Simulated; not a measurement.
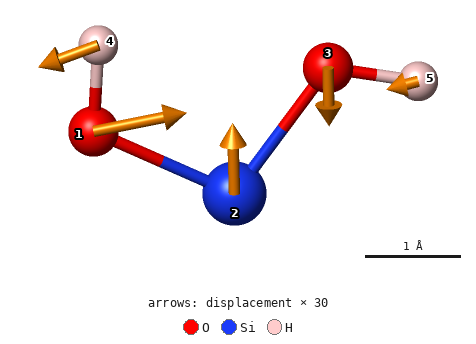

This is a relaxation of SiH2O2. The starting structure is drawn; orange arrows show the displacements, magnified 30 times. The two geometries are superimposed by the best rigid fit.

Style: ball-and-stick. Shown at a tilt.

The start comes from PBE-D4/def2-SVP.

These are results of an electronic-structure code, RKS PBE0-D4/def2-TZVP, not measurements. Settings: force threshold 0.005 eV/Å; at most 150 steps.

Question: Describe the change and its energy.

Answer: O1 moves most after the best rigid fit: 0.033 Å. By element the largest moves are O 0.033 Å, Si 0.026 Å, H 0.023 Å. Some distances before and after: O1–Si2 1.680 → 1.642 Å, Si2–O3 1.701 → 1.663 Å, O1–H4 0.980 → 0.964 Å. Bond angles that change, for instance: Si2–O1–H4 114.4° → 117.5°. After 5 accepted moves (6 points after the start) the energy has fallen by 5.03 kJ/mol. The largest force component goes from 1 to 0.0034 eV/Å. The line search rejected the trial step at point 5 of the run, counted from 0. The run took of the order of 10 core-seconds on a shared host.
